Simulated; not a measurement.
# 1T-CaBr2 monolayer in a perpendicular field, part 2 of 4

What dipole does a perpendicular field induce in the 1T-CaBr2 monolayer, and does the gap follow? A positive field points along +c.

Plane-wave DFT, PBEsol-D3(BJ), built-in PAW (the session's first sound run).

So far, gap on the k-mesh (eV): step 2 (relaxing the slab) 4.82.

## 3. Single point, field 0, start network

A sawtooth potential applies the field, turning back in the middle of the vacuum. With the dipole correction the typed value is the field outside the slab. The induced dipole is small, so the SCF threshold is tight.

The cell differs from the one that the last finished run ended in (c 37.024 → 21.155 Å).

Contents of input.yaml:

```yaml
crystal:
  lattice:
    - [4.1359349357, 0.0, 0.0]
    - [-2.0679674679, 3.5818247227, 0.0]
    - [0.0, 0.0, 21.154671436]
  atoms:
    - { symbol: Br, position: [0.6666666667, 0.3333333333, 0.4254379477] }
    - { symbol: Ca, position: [0.0, 0.0, 0.5] }
    - { symbol: Br, position: [0.3333333333, 0.6666666667, 0.5745620523] }
kpoints:
  mp_grid: { grid: [12, 12, 1] }
  band_path:
    path: [[0, 0, 0], [0.5, 0, 0], [0.33333333, 0.33333333, 0], [0, 0, 0]]
    npoints: 16
hamiltonian:
  xc: pbesol
  dispersion: d3bj
scf:
  occupations: { method: fermi_dirac, width: 0.02585 }
  convergence: { dr2_threshold: 1.0e-10 }
efield:
  axis: 3
  dipole_correction: true
  ramp_position: 0.97
  ramp_width: 0.06
  amplitude: 0
output:
  dos: { projected: true, e_range: [-6, 5] }
  bader: true
  write_potential: true
  write_density: true
  volumetric_format: npy
  elf: true
```

Command:

```sh
$ dft run input.yaml --threads 4 --pin off --max-ram 6144MiB --backend cpu --events-out ev --progress --plain --runs-dir out
```

Numbers of over 12 decimals in the logs are rounded to 6 here.

What it wrote:

```text
[...]
Crystal: 3 atoms, lattice volume = 313.389 Å³
Basis set: ecut = 420 eV, 6023 PW (Γ)
Bands: 16, of which v1, the nominal top of the filled ones, is band 12 counted from 1 (11 counted from 0)
Symmetry: 6 space group operations
k-points: 19 of 144 (time reversal used)
[...]
SCF iter   1: F=—  HF=-7273.258041 eV  |F-HF|=—  |Δ(HF+E_count)|=         —  Δρ=1.19e-3  dr2=6.49e-3  ethr=1.77e-3  p=0.000 e·Å  D=2.20e-14 V/Å  ΔV_dip=-0.00 eV  dr2_dipole=4.41e-9  V_vac-E_F(+/−)=5.10/5.10 eV  ⟨swp⟩=14.7  Hψ=3031  notcnv=0
efield: sawtooth ramp at fractional position 0.9700 (set: `efield.ramp_position`, or a place that a band, a saddle search or an elastic batch's reference lends), width 0.0600; the density the first Hamiltonian is built on has a dipole p = 0.000 e·Å; the dipole correction subtracts the counter field D = 2.20e-14 V/Å, which shifts the + side's vacuum level by -0.00 eV against the − side's; the planar-averaged density in the ramp window peaks in size at 5.4e-6 e/Å³
[...]
SCF iter   2: F=—  HF=-7273.257145 eV  |F-HF|=—  |Δ(HF+E_count)|=   8.96e-4  Δρ=5.09e-4  dr2=6.30e-4  ethr=2.70e-5  p=0.000 e·Å  D=3.57e-5 V/Å  ΔV_dip=-0.00 eV  dr2_dipole=1.69e-8  V_vac-E_F(+/−)=5.11/5.11 eV  ⟨swp⟩=2.5  Hψ=670  notcnv=0
[...]
SCF iter  10: F=-7273.257379 eV  HF=-7273.257379 eV  |F-HF|=0.00e0  |Δ(HF+E_count)|=  9.09e-12  Δρ=1.66e-8  dr2=1.38e-12  ethr=1.00e-12  p=0.000 e·Å  D=1.64e-8 V/Å  ΔV_dip=-0.00 eV  dr2_dipole=3.31e-15  V_vac-E_F(+/−)=5.14/5.14 eV  ⟨swp⟩=2.0  Hψ=584  notcnv=0
SCF 1 converged in 10 iterations: F = -7273.257379 eV  dr2 = 1.38e-12
[...]
NSCF: frozen V_eff on 49 k-points
efield: sawtooth ramp at fractional position 0.9700 (kept from the solve that this one continues, or follows in the run), width 0.0600; the density the first Hamiltonian is built on has a dipole p = 0.000 e·Å; the dipole correction subtracts the counter field D = 1.64e-8 V/Å, which shifts the + side's vacuum level by -0.00 eV against the − side's; the planar-averaged density in the ramp window peaks in size at 6.6e-8 e/Å³
WARN: The output density's exchange-correlation potential varies sharply where the density is thin. Do not read a vacuum level from v_tot or v_xc, or from such a field of the output density. On a cell that repeats whose density bears no net charge and no dipole along the vacuum's axis use v_es (v_loc + v_h of the components); under efield.dipole_correction with no amplitude use v_es + v_field, which holds any externa [...]
SCF converged after 10 iterations
Free energy (F): -7273.257379 eV
[...]
Internal energy: -7273.257379 eV  (E = F + TS)
E sigma→0 (E₀):  -7273.257379 eV
Fermi energy:    -2.239051 eV
Dipole field:    D = -0.000000 V/Å  (p = -0.000000 e·Å, saw-weighted, corrected)
Work function:   Φ+ = 5.1441 eV   Φ− = 5.1441 eV
Levels:          The Fermi level and band energies are counted from a zero that moves with the ramp; work functions are not
[...]
--- Band table (eV; the first three rows and the last of 19) ---
  k-point 0: bands = [... 8 lower, -5.4006, -4.9231, -4.6462, -4.6462, 0.7089, 1.0865, 1.0865, 1.4350]
  k-point 1: bands = [... 8 lower, -5.4003, -4.8446, -4.8116, -4.6889, 0.8811, 1.0496, 1.1689, 1.4506]
  k-point 2: bands = [... 8 lower, -5.3992, -5.1941, -4.8014, -4.7721, 0.7580, 1.3902, 1.4955, 1.5342]
  k-point 18: bands = [... 8 lower, -6.2006, -5.5317, -5.2983, -5.2983, 1.4402, 1.5517, 1.5517, 2.7867]
--- Bader charges: 3 sites ---
  site symbol  charge [e]  shift [e]
     0     Br     -0.7428     0.0001
     1     Ca      1.4855     0.0002
     2     Br     -0.7428     0.0001
  estimated error of the sums over rays = 3.6e-4 e
```

Run time: 12 s. Hardware: 4 threads of Intel Xeon Platinum 8259CL at 2.50GHz (Skylake/Cascade Lake), shared host; peak memory 0.57 GiB.

This step gave:

| Property | Result |
| --- | --- |
| dipole along the normal | -7.87e-8 e·Å |
| gap along the path | 4.819 eV |
| smallest direct gap along the path | 5.289 eV |
| ionisation energy, upper face | 7.551 eV |
| electron affinity, upper face | 2.732 eV |
| gap, the smaller of path and mesh | 4.819 eV |

Running mean over a fixed 2.8 Å (it still follows the layers) of the planar mean; the ramp of the sawtooth is left out. Electron's electrostatic potential energy less the Fermi level against z:

| z (Å) | electron's electrostatic potential energy less the Fermi level (eV) |
| --- | --- |
| 4 | 5.14 |
| 6 | 5.12 |
| 8 | 0.561 |
| 10 | -5.49 |
| 12 | -3.49 |
| 14 | 4.09 |
| 16 | 5.14 |
| 18 | 5.14 |

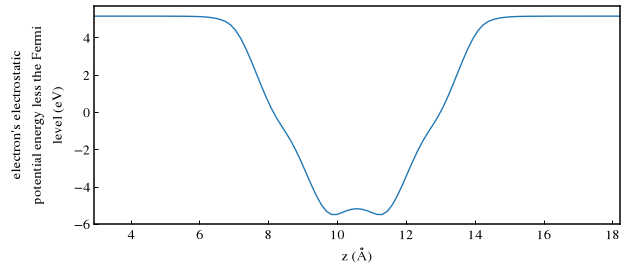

Electron's electrostatic potential energy less the Fermi level, plotted against z.

The density of states has structure finer than the step of the table below, so its rows give means over 0.5 eV, whole bins alone (the curve runs from -6 to 3.37 eV). Peaks (eV: height): -4.13: 12.5, -3.99: 13.5, -3.16: 30.6, -2.99: 10.6, -2.55: 8.48, 3.04: 4.95.

The density of states by energy, zero at the Fermi level of the run, which the smearing sets inside the gap; means over each step:

| energy (eV) | density of states (states/eV a cell) |
| --- | --- |
| -5.0 | 0 |
| -4.5 | 2.05 |
| -4.0 | 5.06 |
| -3.5 | 4.22 |
| -3.0 | 9.95 |
| -2.5 | 2.92 |
| -2.0 | 0 |
| -1.5 | 0 |
| -1.0 | 0 |
| -0.5 | 0 |
| 0.0 | 0 |
| 0.5 | 0 |
| 1.0 | 0 |
| 1.5 | 0 |
| 2.0 | 0 |
| 2.5 | 1.15 |
| 3.0 | 2.51 |

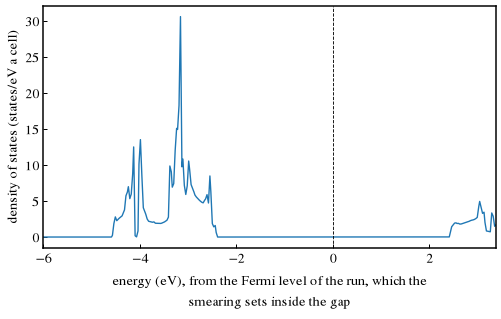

Density of states, plotted against energy.

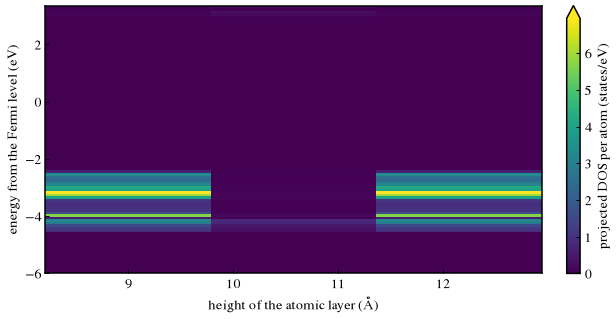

Projected DOS per atom over height of the atomic layer and energy from the Fermi level. Layers: Br Ca Br from below.

Electronic bands along the path, in eV, zero at the Fermi level of the run, which the smearing sets inside the gap:

| point | band 9 | band 10 | band 11 | band 12 | band 13 | band 14 | band 15 | band 16 |
| --- | --- | --- | --- | --- | --- | --- | --- | --- |
| Γ | -3.16 | -2.68 | -2.41 | -2.41 | 2.95 | 3.33 | 3.33 | 3.67 |
| M | -3.12 | -3.09 | -3.03 | -3.01 | 2.41 | 4.42 | 4.54 | 4.84 |
| K | -3.96 | -3.29 | -3.06 | -3.06 | 3.68 | 3.79 | 3.79 | 5.03 |
| Γ | -3.16 | -2.68 | -2.41 | -2.41 | 2.95 | 3.33 | 3.33 | 3.67 |

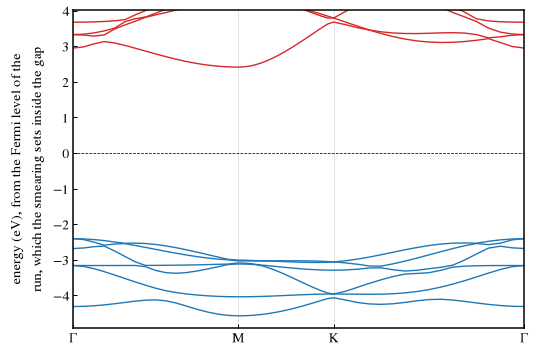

Electronic bands along the path; lines of filled and empty bands in two colours.

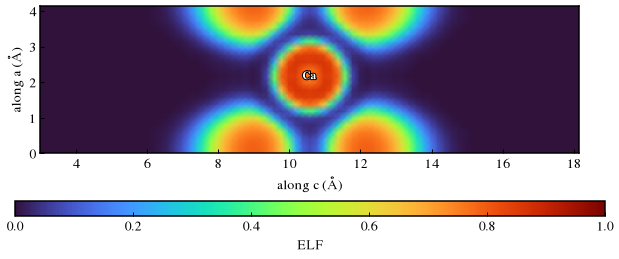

ELF in the ca plane at fractional y = 0.000, with atoms of Ca within 0.2 Å of it. It is the smooth field of the valence electrons, not physical close to the nuclei. The map starts off the cell's origin, so that atoms lie inside it. The far vacuum is left out of the map.

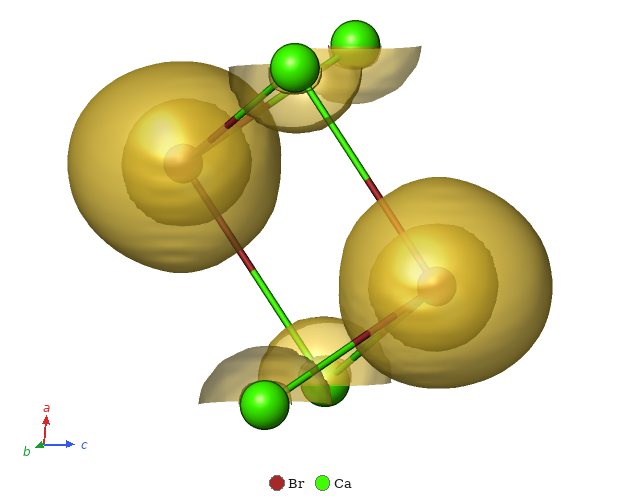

Surface of ELF = 0.82.

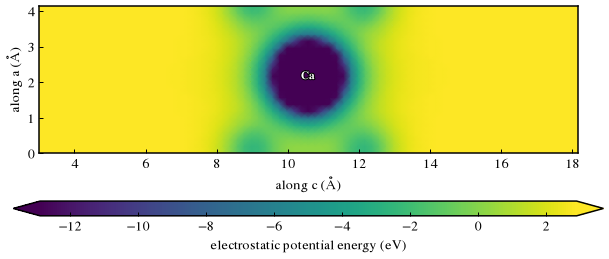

Electrostatic potential energy in the ca plane at fractional y = 0.000, with atoms of Ca within 0.2 Å of it. With pseudopotentials it is smooth inside the atoms' cores, unlike the true potential. The map starts off the cell's origin, so that atoms lie inside it. The far vacuum is left out of the map.

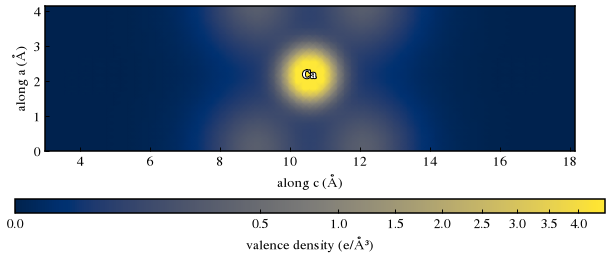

Valence density in the ca plane at fractional y = 0.000, with atoms of Ca within 0.2 Å of it. It is the smooth field of the valence electrons, not physical close to the nuclei. The map starts off the cell's origin, so that atoms lie inside it. The colour scale is stretched toward low values. The far vacuum is left out of the map.

The gap is 4.82 eV, with the valence edge 7.55 eV and the conduction edge 2.73 eV under the upper vacuum level.

## 4. Single point, field 0.05 V/Å

Changes to input.yaml since step 3:

```diff
@@ -25,6 +25,4 @@
   ramp_width: 0.06
-  amplitude: 0
+  amplitude: 0.05
 output:
-  dos: { projected: true, e_range: [-6, 5] }
-  bader: true
   write_potential: true
@@ -32,2 +30 @@
   volumetric_format: npy
-  elf: true
```

What it wrote:

```text
[...]
Crystal: 3 atoms, lattice volume = 313.389 Å³
Basis set: ecut = 420 eV, 6023 PW (Γ)
Bands: 16, of which v1, the nominal top of the filled ones, is band 12 counted from 1 (11 counted from 0)
Symmetry: 6 space group operations
k-points: 19 of 144 (time reversal used)
[...]
--- Band table (eV; the first three rows and the last of 19) ---
  k-point 0: bands = [... 8 lower, -5.4011, -4.9230, -4.6459, -4.6459, 0.7078, 1.0864, 1.0864, 1.4333]
  k-point 1: bands = [... 8 lower, -5.4008, -4.8449, -4.8109, -4.6886, 0.8801, 1.0490, 1.1689, 1.4490]
  k-point 2: bands = [... 8 lower, -5.3997, -5.1937, -4.8010, -4.7720, 0.7578, 1.3901, 1.4953, 1.5302]
  k-point 18: bands = [... 8 lower, -6.1886, -5.5314, -5.3119, -5.2844, 1.4400, 1.5512, 1.5521, 2.7830]
[key lines of the parts left out:]
SCF converged after 10 iterations
Free energy (F): -7273.257822 eV
Fermi energy:    -2.238967 eV
Dipole field:    D = 0.010219 V/Å  (p = 0.017699 e·Å, saw-weighted, corrected)
```

Elapsed: 5.4 s, on 4 threads; peak memory 0.54 GiB; 20 s of CPU time.

The dipole is 0.0177 e·Å, and the gap 4.819 eV.

## 5. Atoms held, field -0.05 V/Å

Changes to input.yaml since step 4:

```diff
@@ -25,3 +25,3 @@
   ramp_width: 0.06
-  amplitude: 0.05
+  amplitude: -0.05
 output:
```

What it wrote:

```text
[...]
Crystal: 3 atoms, lattice volume = 313.389 Å³
Basis set: ecut = 420 eV, 6023 PW (Γ)
Bands: 16, of which v1, the nominal top of the filled ones, is band 12 counted from 1 (11 counted from 0)
Symmetry: 6 space group operations
k-points: 19 of 144 (time reversal used)
[...]
--- Band table (eV; the first three rows and the last of 19) ---
  k-point 0: bands = [... 8 lower, -5.4011, -4.9230, -4.6459, -4.6459, 0.7078, 1.0864, 1.0864, 1.4333]
  k-point 1: bands = [... 8 lower, -5.4008, -4.8449, -4.8109, -4.6886, 0.8801, 1.0490, 1.1689, 1.4490]
  k-point 2: bands = [... 8 lower, -5.3997, -5.1937, -4.8010, -4.7720, 0.7578, 1.3901, 1.4953, 1.5302]
  k-point 18: bands = [... 8 lower, -6.1886, -5.5314, -5.3119, -5.2844, 1.4400, 1.5512, 1.5521, 2.7830]
[key lines of the parts left out:]
SCF converged after 10 iterations
Free energy (F): -7273.257822 eV
Fermi energy:    -2.238967 eV
Dipole field:    D = -0.010219 V/Å  (p = -0.017699 e·Å, saw-weighted, corrected)
```

The job ended after 5.4 s (4 threads; peak memory 0.54 GiB).

The dipole is -0.0177 e·Å, and the gap 4.819 eV.

## 6. Single point, field 0.1 V/Å

Changes to input.yaml since step 5:

```diff
@@ -23,5 +23,5 @@
   dipole_correction: true
-  ramp_position: 0.97
-  ramp_width: 0.06
-  amplitude: -0.05
+  ramp_position: 0.948
+  ramp_width: 0.104
+  amplitude: 0.1
 output:
```

What it wrote:

```text
[...]
Crystal: 3 atoms, lattice volume = 313.389 Å³
Basis set: ecut = 420 eV, 6023 PW (Γ)
Bands: 16, of which v1, the nominal top of the filled ones, is band 12 counted from 1 (11 counted from 0)
Symmetry: 6 space group operations
k-points: 19 of 144 (time reversal used)
[...]
--- Band table (eV; the first three rows and the last of 19) ---
  k-point 0: bands = [... 8 lower, -5.4025, -4.9227, -4.6451, -4.6451, 0.7043, 1.0862, 1.0862, 1.4282]
  k-point 1: bands = [... 8 lower, -5.4023, -4.8458, -4.8089, -4.6877, 0.8772, 1.0475, 1.1686, 1.4439]
  k-point 2: bands = [... 8 lower, -5.4015, -5.1925, -4.7999, -4.7717, 0.7573, 1.3899, 1.4943, 1.5185]
  k-point 18: bands = [... 8 lower, -6.1772, -5.5304, -5.3254, -5.2705, 1.4396, 1.5504, 1.5523, 2.7789]
[key lines of the parts left out:]
SCF converged after 10 iterations
Free energy (F): -7273.259149 eV
Fermi energy:    -2.238729 eV
Dipole field:    D = 0.020434 V/Å  (p = 0.035389 e·Å, saw-weighted, corrected)
```

Elapsed: 5.5 s, on 4 threads; peak memory 0.54 GiB.

The dipole is 0.0354 e·Å, and the gap 4.818 eV.

## 7. Atoms held, field 0.2 V/Å

Changes to input.yaml since step 6:

```diff
@@ -25,3 +25,3 @@
   ramp_width: 0.104
-  amplitude: 0.1
+  amplitude: 0.2
 output:
```

What it wrote:

```text
[...]
Crystal: 3 atoms, lattice volume = 313.389 Å³
Basis set: ecut = 420 eV, 6023 PW (Γ)
Bands: 16, of which v1, the nominal top of the filled ones, is band 12 counted from 1 (11 counted from 0)
Symmetry: 6 space group operations
k-points: 19 of 144 (time reversal used)
[...]
--- Band table (eV; the first three rows and the last of 19) ---
  k-point 0: bands = [... 8 lower, -5.4082, -4.9215, -4.6418, -4.6418, 0.6895, 1.0851, 1.0851, 1.4038]
  k-point 1: bands = [... 8 lower, -5.4082, -4.8484, -4.8020, -4.6841, 0.8644, 1.0410, 1.1676, 1.4214]
  k-point 2: bands = [... 8 lower, -5.4084, -5.1878, -4.7953, -4.7705, 0.7552, 1.3889, 1.4666, 1.4950]
  k-point 18: bands = [... 8 lower, -6.1563, -5.5265, -5.3517, -5.2423, 1.4380, 1.5483, 1.5521, 2.7694]
[key lines of the parts left out:]
SCF converged after 10 iterations
Free energy (F): -7273.264458 eV
Fermi energy:    -2.237791 eV
Dipole field:    D = 0.040874 V/Å  (p = 0.070789 e·Å, saw-weighted, corrected)
```

The job ended after 5.5 s (4 threads; peak memory 0.54 GiB; 21 s of CPU time).

The dipole is 0.0708 e·Å, and the gap 4.813 eV.

## 8. Atoms held, field 0.3 V/Å

Changes to input.yaml since step 7:

```diff
@@ -23,6 +23,8 @@
   dipole_correction: true
-  ramp_position: 0.948
-  ramp_width: 0.104
-  amplitude: 0.2
+  ramp_position: 0.9446
+  ramp_width: 0.1108
+  amplitude: 0.3
 output:
+  dos: { projected: true, e_range: [-6, 5] }
+  bader: true
   write_potential: true
@@ -30 +32,2 @@
   volumetric_format: npy
+  elf: true
```

What it wrote:

```text
[...]
Crystal: 3 atoms, lattice volume = 313.389 Å³
Basis set: ecut = 420 eV, 6023 PW (Γ)
Bands: 16, of which v1, the nominal top of the filled ones, is band 12 counted from 1 (11 counted from 0)
Symmetry: 6 space group operations
k-points: 19 of 144 (time reversal used)
[...]
k-point 2: bands = [... 8 lower, -5.4196, -5.1803, -4.7880, -4.7686, 0.7515, 1.3777, 1.3872, 1.4907]
  k-point 18: bands = [... 8 lower, -6.1382, -5.5202, -5.3768, -5.2140, 1.4352, 1.5454, 1.5511, 2.7582]
--- Bader charges: 3 sites ---
  site symbol  charge [e]  shift [e]
     0     Br     -0.7524     0.0001
     1     Ca      1.4855     0.0002
     2     Br     -0.7331     0.0001
  estimated error of the sums over rays = 3.7e-4 e
[key lines of the parts left out:]
SCF converged after 10 iterations
Free energy (F): -7273.273307 eV
Fermi energy:    -2.236286 eV
Dipole field:    D = 0.061324 V/Å  (p = 0.106206 e·Å, saw-weighted, corrected)
```

Wall time 12 s (4 threads); peak memory 0.56 GiB; 48 s of CPU time.

The dipole is 0.106 e·Å, and the gap 4.805 eV.

## 9. Response, atoms held

This step: plane-wave DFT, PBEsol-D3(BJ), built-in PAW; response to a field along the normal, atoms held.

The dipoles give the slope, and the difference of two potentials shows where the field is screened.

This step gave:

| Quantity | Value |
| --- | --- |
| equivalent conductor thickness p/(ε₀AE) | 4.323 Å |
| distance between the outer atoms | 3.155 Å |

Dipole of the cell against applied field:

| applied field (V/Å) | dipole of the cell (e·Å) |
| --- | --- |
| -0.050 | -0.0177 |
| 0.000 | 0 |
| 0.050 | 0.0177 |
| 0.100 | 0.0354 |
| 0.200 | 0.0708 |
| 0.300 | 0.106 |

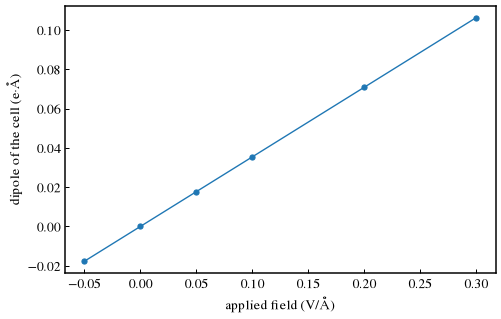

Dipole of the cell, plotted against applied field.

Local field over the applied field, running mean. From the potentials at -0.05 and 0.05 V/Å; running mean over 2.5 Å. Table of local field over applied field by z:

```csv
z (Å),local field over applied field
5,0.998
6,0.979
7,0.848
8,0.546
9,0.285
10,0.241
11,0.243
12,0.265
13,0.497
14,0.809
15,0.971
16,0.997
17,1.000
```

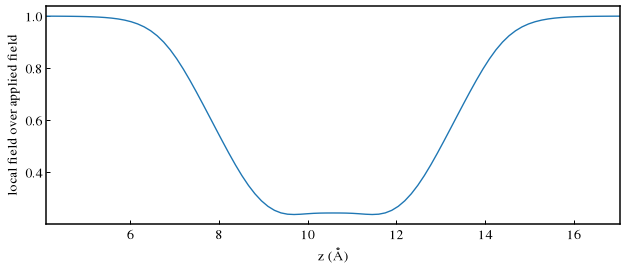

Local field over applied field, plotted against z.

Electrons, planar mean, per unit field. The induced electron density by z:

| z (Å) | induced electron density (e/Å³ per V/Å) |
| --- | --- |
| 5 | 6.7e-6 |
| 6 | 8.5e-5 |
| 7 | 8.3e-4 |
| 8 | 0.00342 |
| 9 | 5.2e-4 |
| 10 | -0.00131 |
| 11 | 0.00104 |
| 12 | -2.7e-4 |
| 13 | -0.00335 |
| 14 | -0.00114 |
| 15 | -1.2e-4 |
| 16 | -1.0e-5 |
| 17 | -7.1e-7 |

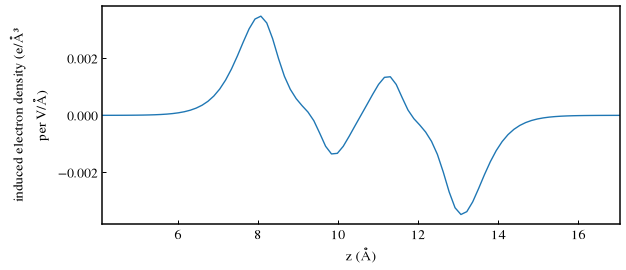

Induced electron density, plotted against z.

The smaller of the gaps on the path and on the k-mesh, counted as 0 under 0.03 eV; in a wide-gap layer a fall can come from a state in the tilted vacuum. The gap by applied field:

| applied field (V/Å) | gap (eV) |
| --- | --- |
| -0.050 | 4.82 |
| 0.000 | 4.82 |
| 0.050 | 4.82 |
| 0.100 | 4.82 |
| 0.200 | 4.81 |
| 0.300 | 4.80 |

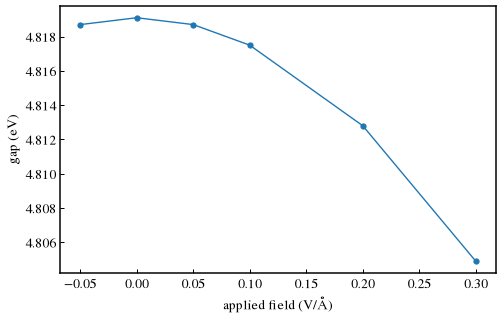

Gap, plotted against applied field.

By hand: between -0.05 and 0.05 V/Å the dipole changes by 0.03540 e·Å, a slope of 0.3540 e·Å²/V. A perfect conductor of thickness t has p = ε₀AEt, so t = 180.95 × 0.3540 / 14.814 = 4.32 Å (e/ε₀ = 180.95 V·Å, A in Å²).

The induced dipole is that of a conductor 4.32 Å thick.

[end of part 2 of 4]

[Logs are printed without paths, hosts, clocks, repeated set-up lines and the standing remarks that a program may print on its own settings, such as how far it seeks lower states.]

[Hosts, paths, dates, database ids (printed as entryN), source tags and the programs' standing remarks are cut or masked in the printed files.]

[Maps of the electrostatic potential energy from the program leave out the sawtooth potential of an applied field or a dipole correction, so their vacuum need not be flat; planar profiles and work functions include it.]
